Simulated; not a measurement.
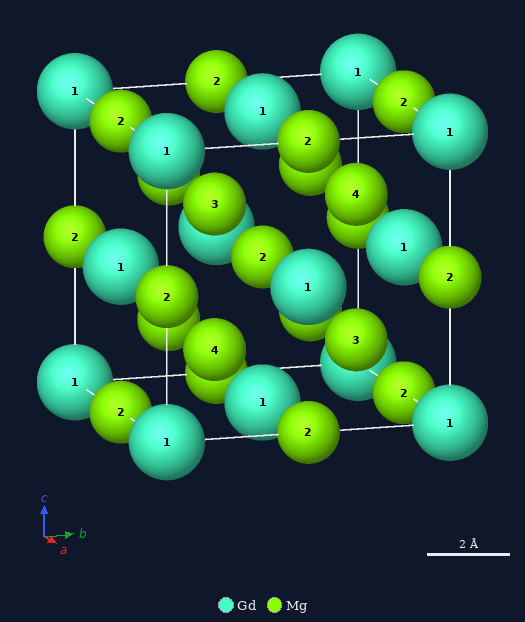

The input geometry (spheres-only view of the cell 4 times as large as that of the calculation, set on its symmetry axes, seen slightly off an axis; atoms are numbered from 1 in the order of the input). An atom can appear more than once, as a periodic image.

## GdMg3: single-point calculation

System: GdMg3 (4 atoms in the cell).
Method: DFT PBE+U, scalar-relativistic, plane waves, PAW, Ueff = 4 eV on Gd f, spin-polarised.

It belongs to a series of runs on one base structure; here: bands on a fine mesh, Fermi surface. Figures and captions count atoms from 1; the log counts them from 0 in places.

Input file
```yaml
crystal:
  lattice:
    - [0.0, 3.6549990924, 3.6549990924]
    - [3.6549990924, 0.0, 3.6549990924]
    - [3.6549990924, 3.6549990924, 0.0]
  atoms:
    - { symbol: Gd, position: [0.0, 0.0, 0.0], spin: 7.94 }
    - { symbol: Mg, position: [0.5, 0.5, 0.5] }
    - { symbol: Mg, position: [0.25, 0.25, 0.25] }
    - { symbol: Mg, position: [0.75, 0.75, 0.75] }
basis:
  ecutwfc: 420
  ecutrho_ratio: 4
kpoints:
  mp_grid: { grid: [8, 8, 8] }
hamiltonian:
  xc: pbe
  hubbard: { sites: [{ species: Gd, l: f, u_eff: 4.0 }] }
scf:
  occupations: { method: gaussian, width: 0.05 }
  lower_state_search: "off"
output:
  forces: true
  stress: true
  eigenvalues: true
  populations: true
  hubbard: { sites: [{ species: Gd, l: f }] }
  eigenstates:
    nscf_kmesh: { grid: [10, 10, 10] }
    de_dk: true
    e_range: [-2.5, 2.5]
  write_density: true
  write_potential: true
  elf: true
  volumetric_format: npy
magnetization:
  spin_polarized: true
checkpoint:
  read: start.run
  write: ck
  compress: false
  write_wavefunctions: false
  write_every: 100000
```

Run on 4 threads of Intel Xeon (Granite Rapids), 32 GiB of memory available, shared host.

Launch command:
```bash
dft run input.yaml --threads 4 --pin off --max-ram 9216MiB --backend cpu --events-out ev --progress --plain --runs-dir out
```

What the program printed
```
Warning: checkpoint.read: spin seed differs: saved 44c3d0955c8f…, current 30b5f68cdbc1…; the loaded state replaces the seed-built initial guess (but the starting_ns of a DFT+U solve that opens without the state's occupation matrices), so the run may converge into the producing seed's basin, or, where the symmetry group that follows from this deck's starting moments and starting_ns does not hold the saved magnetisation, lose that magnetisation at its first build. Where atoms have moved since the state was saved, this difference can also decide whether moments are moved with them. A self-consistent run of this deck without the state starts from its starting moments and, under a DFT+U term, its starting_ns
Gd: projections on atomic orbitals take those of the free atom [Kr 4d10] 4f7 5s2 5p6 5d1 6s2, of charge +0.00 (hamiltonian.pseudopotentials.projection_atoms); the dataset's partial waves leave at most 2.5e-4 of an orbital's norm unspanned inside its sphere
Mg: projections on atomic orbitals take those of the free atom [He] 2s2 2p6 3s2, of charge +0.00 (hamiltonian.pseudopotentials.projection_atoms); the dataset's partial waves leave at most 2.0e-8 of an orbital's norm unspanned inside its sphere
Engine: dft, x86_64-unknown-linux-gnu
Pseudopotentials: kind: paw
Pseudopotential: Gd, paw, valence charge 18, recommended cutoff 420 eV (normal), Gd.paw
Pseudopotential: Mg, paw, valence charge 10, recommended cutoff 420 eV (normal), Mg.paw
Functional definition: PBE
  parameter kappa = 0.804
  parameter beta = 0.06672455060314922
  exchange = pbe_x(kappa = kappa, mu = beta*pi^2/3)
  correlation = pbe_c(beta = beta)
Crystal: 4 atoms, lattice volume = 97.654 Å³
Basis set: ecut = 420 eV, 1917 PW (Γ), exchange–correlation on 72×72×72 points (8 copies of the dense FFT grid, shifted against one another)
Bands: 34, of which v1, the nominal top of the filled ones, is band 24 counted from 1 (23 counted from 0)
Symmetry: 48 space group operations
Space group: Fm-3m (ITA 225), of the structure as read, at distance tolerance 4.6e-5 Å
Magnetic group: BNS 225.116 (UNI 1618), of the structure as read, at distance tolerance 4.6e-5 Å
k-points: 29 of 512
Non-local potential: Gd, projectors of the file, l = 0: 3, l = 1: 2, l = 2: 2, l = 3: 3
Non-local potential: Mg, projectors of the file, l = 0: 3, l = 1: 2, l = 2: 1
PAW form: soft (Blöchl's): semilocal exchange-correlation on the pseudo side does not see the compensation charge
PAW one-centre angular grid: Gd, 590 points (default); XC on 64 Gauss nodes
PAW one-centre angular grid: Mg, 110 points (default); XC on 64 Gauss nodes
Initial density: read from a saved state, or passed on in memory by an earlier SCF of this step, an earlier step, the calling program or the single point that the run made first
Stability of the state it starts from, as read at its close in the collinear treatment: not read negative (Ritz values of 1 − χ₀K, real part plus size of imaginary part, from 0.81 to 0.88, by its mixing steps under the symmetry group of the SCF that read it); its run was given moments
Starting moments: Σ|m| = 7.94 μB on 1 of 4 sites; this step starts from the density that it was given
Initial wavefunctions: pseudopotential atomic-orbital guess
Functional: x = pbe(κ = 0.804, μ = 0.2195149727645171), c = pbe(β = 0.06672455060314922)
iter 1 solved again at ethr=1.35e-8 eV; its pass at ethr=3.10e-3 eV (dr2=6.48e-6 eV) is discarded
SCF iter   1: F=—  HF=-15103.866566 eV  |F-HF|=—  |Δ(HF+E_count)|=         —  Δρ=6.15e-6 (↑5.18e-6 ↓6.15e-6)  dr2=1.30e-8  dr2_m=2.60e-8  M=7.495 μB ∫|m|=7.553 μB  β_m=0.30  ethr=1.35e-8  ⟨swp⟩=3.7  Hψ=14207  notcnv=0
preconditioner: auto → Kerker (q_TF=auto, 2.424 Å⁻¹)  [metal: Δε(μ)=0.038 eV  Ē_g=6.784 eV  σ=0.050 eV  W_gap=0.40  n_scr=14 (ndim 8)  ℏωp=15.0 eV  f_vac=0.000  D(μ)=2.91/eV (n_scr^D=14)]
spin=Collinear: Kerker preconditioning applied to the charge; magnetization (m = ρ↑ − ρ↓) channel mixes plain (no charge-response kernel on spin).
SCF iter   2: F=—  HF=-15103.866566 eV  |F-HF|=—  |Δ(HF+E_count)|=   4.34e-7  Δρ=5.16e-6 (↑4.38e-6 ↓5.16e-6)  dr2=8.95e-9  dr2_m=1.85e-8  M=7.495 μB ∫|m|=7.553 μB  β_m=0.65  ethr=2.70e-11  ⟨swp⟩=2.3  Hψ=3102  notcnv=0
SCF iter   3: F=—  HF=-15103.866566 eV  |F-HF|=—  |Δ(HF+E_count)|=   1.28e-7  Δρ=1.48e-6 (↑1.35e-6 ↓1.48e-6)  dr2=1.09e-9  dr2_m=1.63e-9  M=7.495 μB ∫|m|=7.554 μB  β_m=0.72  ethr=1.86e-11  ⟨swp⟩=3.0  Hψ=3397  notcnv=0
SCF iter   4: F=—  HF=-15103.866566 eV  |F-HF|=—  |Δ(HF+E_count)|=   1.14e-8  Δρ=4.13e-7 (↑4.13e-7 ↓3.51e-7)  dr2=2.36e-10  dr2_m=1.05e-10  M=7.495 μB ∫|m|=7.554 μB  β_m=0.86  ethr=2.28e-12  ⟨swp⟩=3.0  Hψ=3418  notcnv=0
SCF iter   5: F=—  HF=-15103.866566 eV  |F-HF|=—  |Δ(HF+E_count)|=  5.20e-10  Δρ=1.18e-7 (↑1.18e-7 ↓9.53e-8)  dr2=4.62e-11  dr2_m=5.75e-12  M=7.495 μB ∫|m|=7.554 μB  β_m=0.91  ethr=1.00e-12  ⟨swp⟩=2.0  Hψ=3193  notcnv=0
SCF iter   6: F=—  HF=-15103.866566 eV  |F-HF|=—  |Δ(HF+E_count)|=  3.64e-12  Δρ=5.75e-8 (↑5.75e-8 ↓3.75e-8)  dr2=1.07e-11  dr2_m=2.05e-13  M=7.495 μB ∫|m|=7.554 μB  β_m=0.90  ethr=1.00e-12  ⟨swp⟩=1.9  Hψ=2312  notcnv=0
SCF iter   7: F=-15103.866566 eV  HF=-15103.866566 eV  |F-HF|=5.46e-12  |Δ(HF+E_count)|=  3.64e-12  Δρ=1.15e-8 (↑1.15e-8 ↓1.14e-8)  dr2=7.46e-13  dr2_m=7.85e-15  M=7.495 μB ∫|m|=7.554 μB  ethr=1.00e-12  ⟨swp⟩=5.4  Hψ=7119  notcnv=0
SCF 1 converged in 7 iterations: F = -15103.866566 eV  dr2 = 7.46e-13
  greatest PAW one-centre occupation: 1.000 electrons in one spin orbital (limit 2), on the Mg atom at site 3 (counted from 0), in its partial waves of l = 0
```

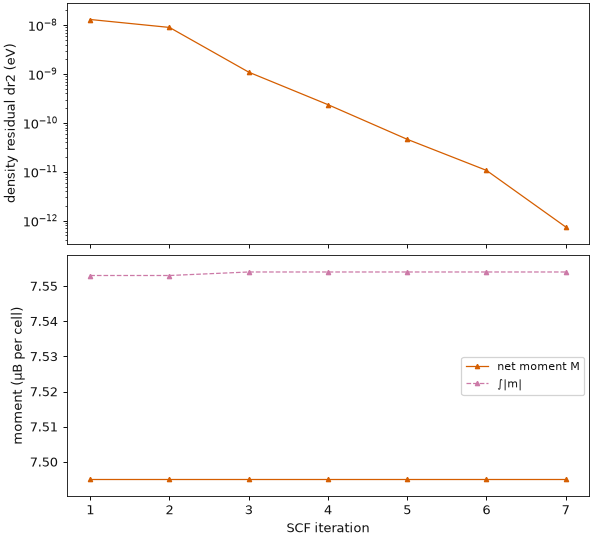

Convergence of the self-consistent field: density residual dr2 and magnetic moment against the SCF iteration. The residual falls at every step. The net moment stays at 7.5 μB per cell.

```
NSCF: frozen V_eff on 47 k-points
SCF converged after 7 iterations
Magnetization: 7.4953 μB (27.7476 up, 20.2524 down)
Absolute magnetization: 7.5544 μB (∫|ρ↑−ρ↓|, with the PAW one-centre terms)
Spin contamination: 0.0206 ħ² per cell (⟨S²⟩ above its minimum at these occupations)
Per-site moments (μB) at R_I (Å): [(7.215473770391712, 1.3056953517413303), (-0.02049702740269482, 1.30569535174133), (0.027695459906734866, 1.3056953517413303), (0.02769545990673605, 1.30569535174133)]
Free energy (F): -15103.866566 eV
Harris-Foulkes:  -15103.866566 eV  (|F-HF|=5.46e-12)
Internal energy: -15103.862951 eV  (E = F + TS)
E sigma→0 (E₀):  -15103.864759 eV
Entropy (-TS):   -0.003616 eV (-0.904 meV/atom)
Fermi energy:    8.074379 eV
--- Per-component energies (eV) ---
  E_band       = -1118.279223
  E_kinetic    = 630.185232
  E_local      = -6959.159927  (includes V_loc(G=0)·N_el)
  E_nonlocal   = 571.609902
  E_hartree    = 2600.765835
  E_xc         = -319.959899
  E_vxc        = -364.767238  (∫ρ·V_xc dr)
  E_hubbard    = 0.033600  (on-site DFT+U / exact-exchange correction)
  E_vhub       = -13.958842  (the Hubbard potential's part of the band-sum identity)
  E_paw        = -7323.819729  (= ΣΔE_a)
  E_vpaw       = -183.720031  (= ΣTr[D̂ρ^β])
  E_aug_tail   = -0.000007  (compensation charges beyond the density's cutoff)
  E_ewald      = -4303.517958
  E_smearing   = -0.003616  (= −TS)
  E_closure    = 0.000000  (closes the sum)
  Σ components = -15103.866566   (vs F -15103.866566, Δ=0.00e0)
--- Forces (eV/Å), atoms counted from 1 ---
  atom   1  Gd     0.00000000    -0.00000000     0.00000000
  atom   2  Mg     0.00000000     0.00000000     0.00000000
  atom   3  Mg    -0.00000000    -0.00000000    -0.00000000
  atom   4  Mg    -0.00000000    -0.00000000     0.00000000
  max |Σ_I F_I| component: 1.04e-17 eV/Å
--- Stress (GPa, compression-positive) ---
        0.698169      -0.000000      -0.000000
       -0.000000       0.698169      -0.000000
       -0.000000      -0.000000       0.698169
  P = ⅓ Tr σ = 0.6982 GPa (6.982 kbar)
--- Band table (eV; the first three rows and the last of 58) ---
  k-point 0 ↑: bands = ["-67.5073", "-67.4346", "-67.4344", "-37.6215", "-34.2596", "-34.2596", "-34.2596", "-34.1905", "-34.1905", "-34.1905", "-34.1869", "-34.1869", "-34.1869", "-14.9916", "-14.9916", "-14.9916", "0.6208", "0.6357", "0.6357", "0.6357", "0.6456", "0.6456", "0.6456", "1.7312", "7.1966", "7.1966", "7.1966", "8.6723", "8.6723", "10.1978", "10.1978", "10.1978", "10.6653", "12.6377"]
  k-point 1 ↑: bands = ["-67.5073", "-67.4346", "-67.4344", "-37.6215", "-34.2596", "-34.2596", "-34.2596", "-34.1903", "-34.1903", "-34.1902", "-34.1872", "-34.1870", "-34.1870", "-14.9942", "-14.9920", "-14.9920", "0.6217", "0.6357", "0.6367", "0.6367", "0.6441", "0.6441", "0.6456", "1.8841", "6.8241", "7.2472", "7.2472", "8.4601", "8.4601", "9.7747", "10.6044", "10.6044", "11.0995", "12.4248"]
  k-point 2 ↑: bands = ["-67.5073", "-67.4346", "-67.4344", "-37.6215", "-34.2597", "-34.2597", "-34.2595", "-34.1899", "-34.1899", "-34.1896", "-34.1877", "-34.1873", "-34.1873", "-15.0003", "-14.9929", "-14.9929", "0.6238", "0.6357", "0.6383", "0.6383", "0.6412", "0.6412", "0.6458", "2.3309", "5.9841", "7.2617", "7.2617", "8.3764", "8.3764", "9.1803", "10.9749", "11.0595", "11.0595", "12.4400"]
  k-point 28 ↓: bands = ["-67.5132", "-67.4313", "-67.4313", "-34.4550", "-34.2664", "-34.2662", "-34.2662", "-34.1875", "-34.1851", "-34.1851", "-34.1837", "-34.1837", "-34.1811", "-12.6621", "-12.6621", "-12.6540", "4.9587", "5.3812", "5.3812", "6.0922", "9.1074", "9.1074", "9.6874", "9.9166", "9.9333", "9.9353", "9.9353", "9.9731", "10.0180", "10.0180", "10.3443", "11.1866", "13.2095", "13.7776"]
Occupation matrices written to [file]
--- Löwdin populations: 4 sites ---
  site symbol       q [e]    m [muB]
     0     Gd     19.4662     7.5551
     1     Mg      9.0699    -0.0358
     2     Mg      9.1293    -0.0196
     3     Mg      9.1293    -0.0196
  spilling = 0.025111 (of n_electrons = 48.000000)
--- Occupation matrices: 1 shell (run DFT+U table (all-electron-ortho-atomic); ε = 1.81e-6) ---
  Gd0 f_4F: site group Oh (m-3m)
  Gd0 f_4F up     Tr n = 6.9981  λ = 1.000 1.000 1.000 1.000 1.000 1.000 1.000  [xyz 1.00 (A2u 1.00) A2u(1.00) | 3× z3 0.33 (T1u 1.00) T1u(1.00) | 3× z(x2-y2) 0.33 (T2u 1.00) T2u(1.00)]
  Gd0 f_4F dn     Tr n = 0.0149  λ = 0.001 0.001 0.001 0.001 0.003 0.003 0.003  [xyz 1.00 (A2u 1.00) A2u(1.00) | 3× z3 0.33 (T1u 1.00) T1u(1.00) | 3× z(x2-y2) 0.33 (T2u 1.00) T2u(1.00)]
  Tr n, λ and their labels are of the run-group-symmetrised matrices; stabiliser: 48 of 96 elements of G0×{1,Θ} (closed), max defect 4.3e-15 at τ = 3.8e-7
--- Fermi surface from the table of eigenstates, both spin states counted (twice the sheets' area in a run without spin) ---
  How far the three rows differ hints at the mesh's error and does not bound it.
  reading                E - E_F (eV)   area (Å⁻²)  resistivity times mean free path along x, y, z (Ω·m²), under one mean free path over the surface
  by tetrahedra                0.0129       19.116  1.5992e-15  1.5992e-15  1.5992e-15
  by the states' slopes        0.0193       17.251  1.7721e-15  1.7721e-15  1.7721e-15
  on every second point        0.0116       15.032  2.0337e-15  2.0337e-15  2.0337e-15
```

File populations.tsv
```
# site	symbol	l	j	q_up	q_dn
# orbitals = lowdin
# n_electrons = 48.000000
# spilling = 0.025111
# projection_atom_Gd: [Kr 4d10] 4f7 5s2 5p6 5d1 6s2
# projection_atom_Mg: [He] 2s2 2p6 3s2
0	Gd	0_5S	-	0.994844	0.995907
0	Gd	0_6S	-	0.586832	0.501748
0	Gd	1_5P	-	2.997282	2.994081
0	Gd	2_5D	-	1.933304	1.448083
0	Gd	3_4F	-	6.998389	0.015705
1	Mg	0_2S	-	0.998627	0.998584
1	Mg	0_3S	-	0.518449	0.554336
1	Mg	1_2P	-	2.999976	2.999971
2	Mg	0_2S	-	0.997366	0.997169
2	Mg	0_3S	-	0.557563	0.577420
2	Mg	1_2P	-	2.999898	2.999865
3	Mg	0_2S	-	0.997366	0.997169
3	Mg	0_3S	-	0.557563	0.577420
3	Mg	1_2P	-	2.999898	2.999865
```

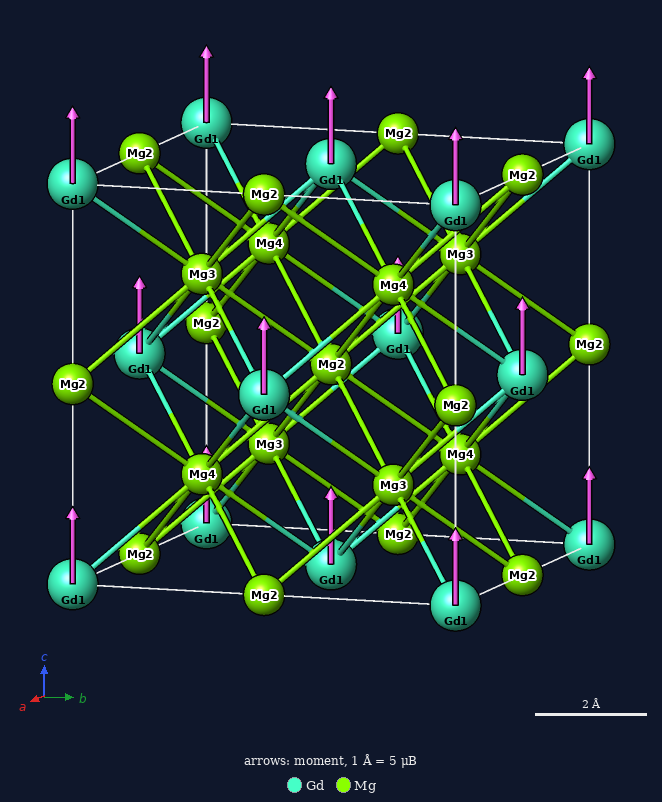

Magnetic moments of the sites as pink arrows (ball-and-stick view of the cell 4 times as large as that of the calculation, set on its symmetry axes, seen slightly off an axis; atoms are numbered from 1 in the order of the input); small moments hardly show. The run is collinear, so the axis drawn is arbitrary. Site moments: Gd1 (7.22 μB). They are counted near the atoms and needn't add up to the moment of the cell.

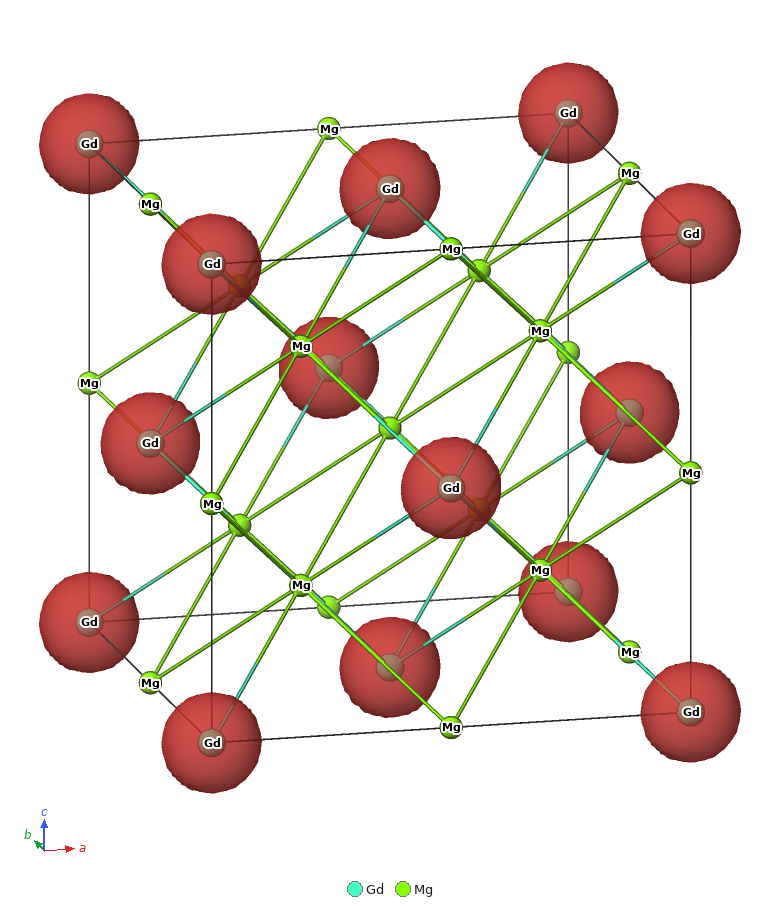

Isosurfaces of the magnetisation density (up minus down) at +0.8 (red) and −0.8 e/Å³ (blue), seen slightly off an axis. Sticks mark near contacts. The outline is the cell set on symmetry axes. The cell of the calculation (4 atoms) carries 7.5 μB net. Only one sign reaches the isovalue. In a PAW calculation such maps are meaningful between the atoms, not at the nuclei.

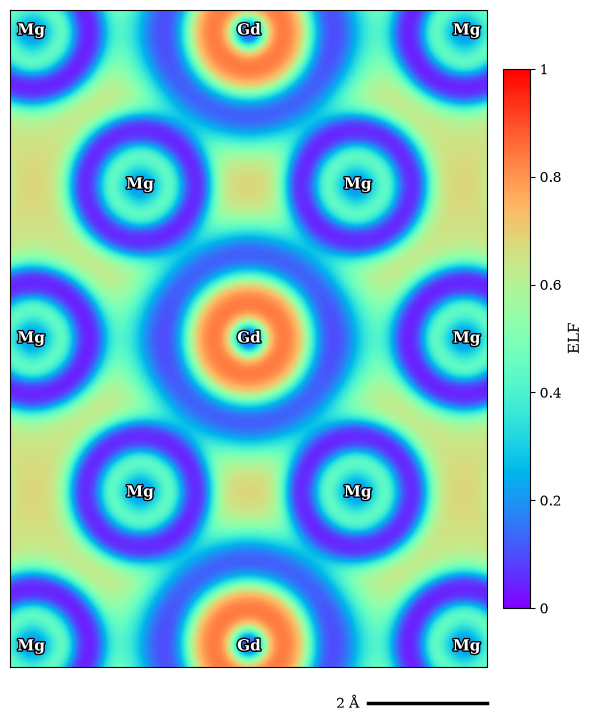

Electron localisation function on the (110) plane of the conventional cell. Atoms in the plane: Gd and Mg. Mg–Mg (3.17 Å): the ELF peaks at about 0.60 between the atoms. Gd–Mg (3.17 Å): the ELF is about 0.15 at the midpoint; no shared electron pair. The strong features right at Gd lie inside the PAW spheres (semicore, d or f shells) and say nothing about bonding.

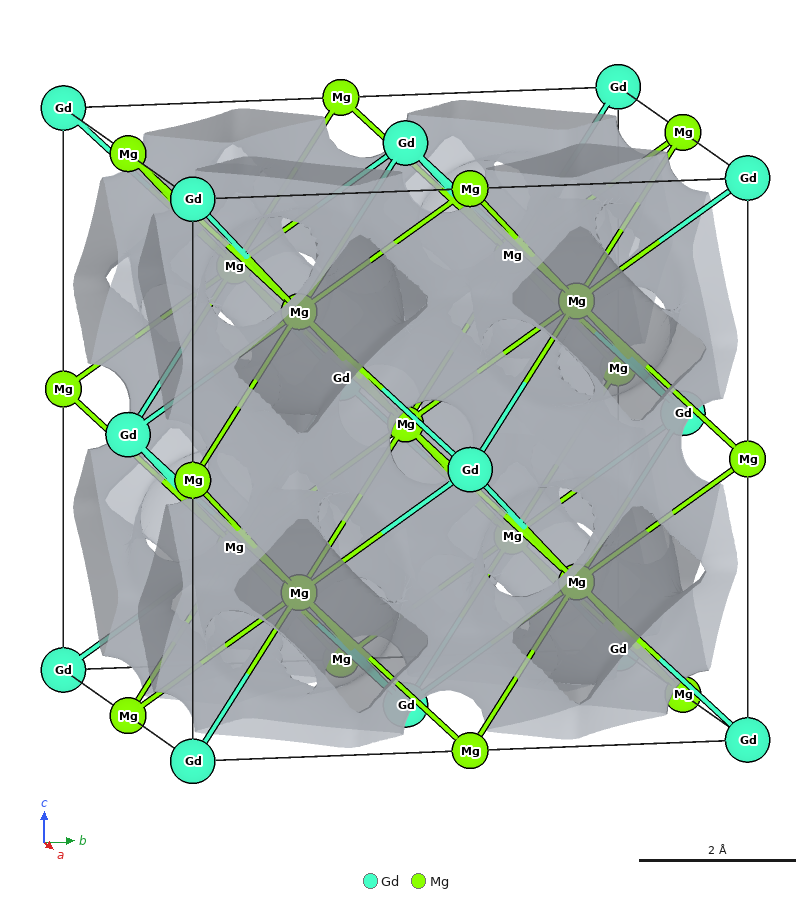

Isosurface of the ELF at 0.5 (grey), seen slightly off an axis. Core shells and regions of very low density are left out. Sticks mark near contacts. The outline is the cell set on symmetry axes. Along the contacts the grid gives the following. Mg–Mg (3.17 Å): the ELF peaks at about 0.60 between the atoms. Gd–Mg (3.17 Å): the ELF is about 0.15 at the midpoint (no shared electron pair).

Results in brief

| quantity | value |
| --- | --- |
| outcome | converged |
| space group (tolerance 0.01 Å) | Fm-3m (225) |
| electrons treated | 48 |
| free energy | −15103.8666 eV |
| Fermi energy | 8.074 eV |
| gap on the k-point mesh | none (metallic) |
| net moment of the cell | 7.50 μB |
| integrated absolute moment | 7.55 μB |
| pressure | 0.70 GPa |
| largest force (length of the vector) | under 0.001 eV/Å |
| wall time | 3.3 s (CPU time 12 s) |
| peak memory | 0.64 GiB |

Remarks

DFT+U on an f shell has many self-consistent states, and spin–orbit coupling is left out here.
